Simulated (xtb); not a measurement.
Run report: C2H2FSn, frequency calculation (part 1 of 2)

C2H2FSn, multiplicity 2, computed with GFN2-xTB (xtb 6.7.1 later snapshot).

The geometry was optimised with GFN2-xTB.

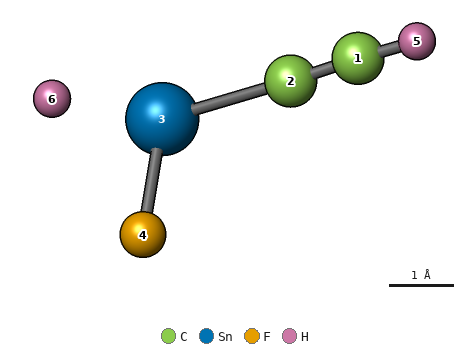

Fig. 1: The input geometry (ball-and-stick view, seen at a tilt; atoms are numbered from 1 in the order of the input). Sticks mark near contacts.

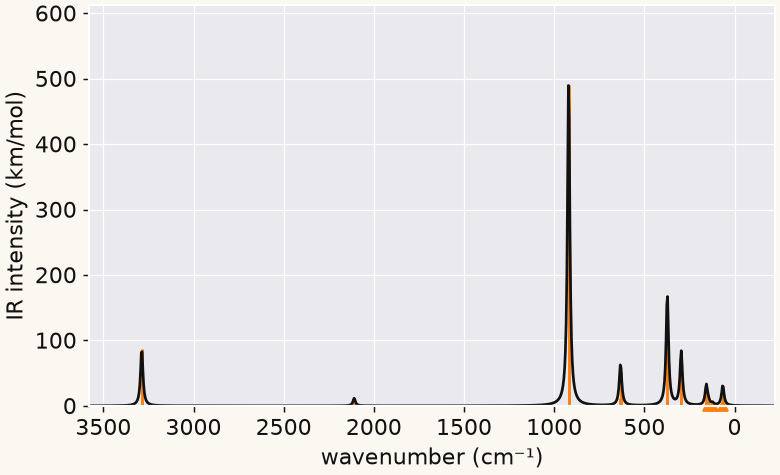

Fig. 2: Harmonic infrared spectrum, unscaled: sticks (degenerate modes added up, dark ones marked on the axis) with a Lorentzian envelope of 16 cm⁻¹ full width, scaled to the tallest stick. 12 modes from 65 to 3287 cm⁻¹, none imaginary. The strongest line is at 920 cm⁻¹ (490 km/mol). All modes, in cm⁻¹ (km/mol): 65 (27), 66 (3.8), 122 (3.1), 146 (4.8), 156 (30), 296 (81), 373 (168), 632 (52), 635 (12.6), 920 (490), 2109 (11.4), 3287 (86).

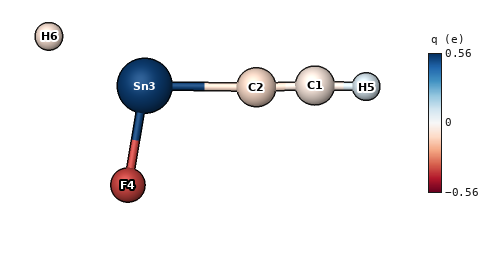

Fig. 3: Mulliken charges, as the colour of each atom (ball-and-stick view, seen on its broad side; atoms are numbered from 1 in the order of the input). By element: C −0.10 to −0.06, Sn +0.53, F −0.38 and H −0.08 to +0.09 e.

The input and output of the run follow.

**Input (mol.xyz)**
```
6

C     -0.100823     0.947433    -1.957758
C     -0.015510     0.472024    -0.850982
Sn     0.183020    -0.348827     1.292571
F     -0.549319    -2.268752     0.967649
H     -0.195150     1.317319    -2.943194
H      0.719982    -0.183197     3.445514
```

**File .CHRG**
```
0
```

**File .UHF**
```
1
```

Run as:
```bash
xtb mol.xyz --hess --raman --ptb --parallel 1 > out.txt 2> xtb.err
```

**Output**
```
* xtb version 6.7.1
   ID    Z sym.   atoms
    1    6 C      1, 2
    2   50 Sn     3
    3    9 F      4
    4    1 H      5, 6

           -------------------------------------------------
          |                Calculation Setup                |
           -------------------------------------------------

          program call               : xtb mol.xyz --hess --raman --ptb --parallel 1
          coordinate file            : mol.xyz
          omp threads                :                     1

molecular fragmentation (1/2 indicates fragments):
111112
# atoms in fragment 1/2:     5     1
 fragment masses (1/2) :      162.74        1.01
CMA distance (Bohr)    :   5.115
constraining FC (au)   :  0.0500

           -------------------------------------------------
          |                 G F N 2 - x T B                 |
           -------------------------------------------------

      * Hamiltonian:
        H0-scaling (s, p, d)           1.850000    2.230000    2.230000
        zeta-weighting                 0.500000
      * Dispersion:
        s8                             2.700000
        a1                             0.520000
        a2                             5.000000
        s9                             5.000000
      * Repulsion:
        kExp                           1.500000    1.000000
        rExp                           1.000000
      * Coulomb:
        alpha                          2.000000
        third order                    shell-resolved
        anisotropic                    true
        a3                             3.000000
        a5                             4.000000
        cn-shift                       1.200000
        cn-exp                         4.000000
        max-rad                        5.000000

          ...................................................
          :                      SETUP                      :
          :.................................................:
          :  # basis functions                  24          :
          :  # atomic orbitals                  23          :
          :  # shells                           11          :
          :  # electrons                        21          :
          :  max. iterations                   250          :
          :  Hamiltonian                  GFN2-xTB          :
          :  restarted?                      false          :
          :  GBSA solvation                  false          :
          :  PC potential                    false          :
          :  electronic temp.          300.0000000     K    :
          :  accuracy                    1.0000000          :
          :  -> integral cutoff          0.2500000E+02      :
          :  -> integral neglect         0.1000000E-07      :
          :  -> SCF convergence          0.1000000E-05 Eh   :
          :  -> wf. convergence          0.1000000E-03 e    :
          :  Broyden damping             0.4000000          :
          :  net charge                          0          :
          :  unpaired electrons                  1          :
          ...................................................

 iter      E             dE          RMSdq      gap      omega  full diag
   1    -10.3183901 -0.103184E+02  0.483E+01    0.54       0.0  T
   2     -9.8864379  0.431952E+00  0.263E+01    0.03       1.0  T
   3    -12.1194523 -0.223301E+01  0.201E+01    2.74       1.0  T
   4    -11.9488949  0.170557E+00  0.277E+01    2.16       1.0  T
   5    -11.7078159  0.241079E+00  0.269E+01    1.96       1.0  T
   6    -12.0593933 -0.351577E+00  0.118E+01    2.86       1.0  T
   7    -12.1485784 -0.891851E-01  0.114E+01    3.92       1.0  T
   8    -12.1533581 -0.477973E-02  0.962E+00    3.87       1.0  T
   9    -12.1628103 -0.945221E-02  0.878E+00    3.83       1.0  T
  10    -12.1791603 -0.163500E-01  0.209E+00    3.57       1.0  T
  11    -12.1801676 -0.100723E-02  0.106E+00    3.59       1.0  T
  12    -12.1803088 -0.141233E-03  0.111E+00    3.59       1.0  T
  13    -12.1793417  0.967103E-03  0.142E+00    3.64       1.0  T
  14    -12.1804969 -0.115518E-02  0.176E-01    3.60       1.0  T
  15    -12.1805471 -0.502143E-04  0.123E-01    3.59       1.0  T
  16    -12.1805638 -0.167343E-04  0.271E-02    3.59       1.5  T
  17    -12.1805639 -0.119876E-06  0.263E-02    3.59       1.5  T
  18    -12.1805641 -0.125048E-06  0.618E-03    3.58       6.6  T
  19    -12.1805640  0.224705E-07  0.867E-03    3.58       4.7  T
  20    -12.1805641 -0.435275E-07  0.316E-03    3.58      12.9  T
  21    -12.1805641 -0.440531E-08  0.621E-04    3.59      65.8  T
  22    -12.1805641 -0.105135E-09  0.197E-04    3.59     206.9  T

   *** convergence criteria satisfied after 22 iterations ***

         #    Occupation            Energy/Eh            Energy/eV
      -------------------------------------------------------------
         1        2.0000           -0.8477899             -23.0695
       ...           ...                  ...                  ...
         5        2.0000           -0.4481747             -12.1955
         6        2.0000           -0.4467019             -12.1554
         7        2.0000           -0.4448812             -12.1058
         8        2.0000           -0.4326934             -11.7742
         9        2.0000           -0.4317540             -11.7486
        10        2.0000           -0.4268690             -11.6157
        11        1.0000           -0.3819223             -10.3926 (HOMO)
        12                         -0.2501709              -6.8075 (LUMO)
        13                         -0.2068302              -5.6281
        14                         -0.1906337              -5.1874
        15                         -0.1626132              -4.4249
        16                         -0.1209932              -3.2924
       ...                                ...                  ...
        23                          1.2223567              33.2620
      -------------------------------------------------------------
                  HL-Gap            0.1317514 Eh            3.5851 eV
             Fermi-level           -0.3602192 Eh           -9.8021 eV

 SCC (total)                   0 d,  0 h,  0 min,  0.004 sec
 SCC setup                      ...        0 min,  0.000 sec (  1.344%)
 Dispersion                     ...        0 min,  0.000 sec (  0.636%)
 classical contributions        ...        0 min,  0.000 sec (  0.141%)
 integral evaluation            ...        0 min,  0.000 sec ( 10.675%)
 iterations                     ...        0 min,  0.003 sec ( 71.028%)
 molecular gradient             ...        0 min,  0.001 sec ( 14.615%)
 printout                       ...        0 min,  0.000 sec (  1.257%)

         :::::::::::::::::::::::::::::::::::::::::::::::::::::
         ::                     SUMMARY                     ::
         :::::::::::::::::::::::::::::::::::::::::::::::::::::
         :: total energy             -12.050815652627 Eh    ::
         :: gradient norm              0.000095704752 Eh/a0 ::
         :: HOMO-LUMO gap              3.585138201218 eV    ::
         ::.................................................::
         :: SCC energy               -12.180566456213 Eh    ::
         :: -> isotropic ES           -0.004407769666 Eh    ::
         :: -> anisotropic ES          0.002891978654 Eh    ::
         :: -> anisotropic XC          0.002712375016 Eh    ::
         :: -> dispersion             -0.003370887606 Eh    ::
         :: repulsion energy           0.129750803586 Eh    ::
         :: add. restraining           0.000000000000 Eh    ::
         :: total charge               0.000000000000 e     ::
         :::::::::::::::::::::::::::::::::::::::::::::::::::::

           -------------------------------------------------
          |                Numerical Hessian                |
           -------------------------------------------------
step length          :   0.00500
SCC accuracy         :   0.30000
Hessian scale factor :   1.00000
frozen atoms in %    :   0.00000    0
RMS gradient         :   0.00010
estimated CPU  time      0.00 min
Hessian matrix computed using GFN2-xTB.

           -------------------------------------------------
          |                      P T B                      |
           -------------------------------------------------

                              @@@ @

Calculating vibrational intensities using PTB ...
estimated CPU  time      0.01 min
... done.

writing file <hessian>, containing the non-mass-weighted Hessian matrix in atomic units (Eₕ/Bohr²).

 projected vibrational frequencies (cm⁻¹)
eigval :       -0.00    -0.00    -0.00     0.00     0.00     0.00
eigval :       64.83    66.23   121.83   145.55   156.33   295.65
eigval :      372.82   631.51   635.07   919.93  2109.16  3287.11
           -------------------------------------------------
          |                Property Printout                |
           -------------------------------------------------

    * Orbital Energies and Occupations
```

Time and hardware: the xtb run behind this (6 atoms in its input) needed 0.68 s on one thread of Arm Neoverse V1. The host was shared with other jobs, which can slow a run.
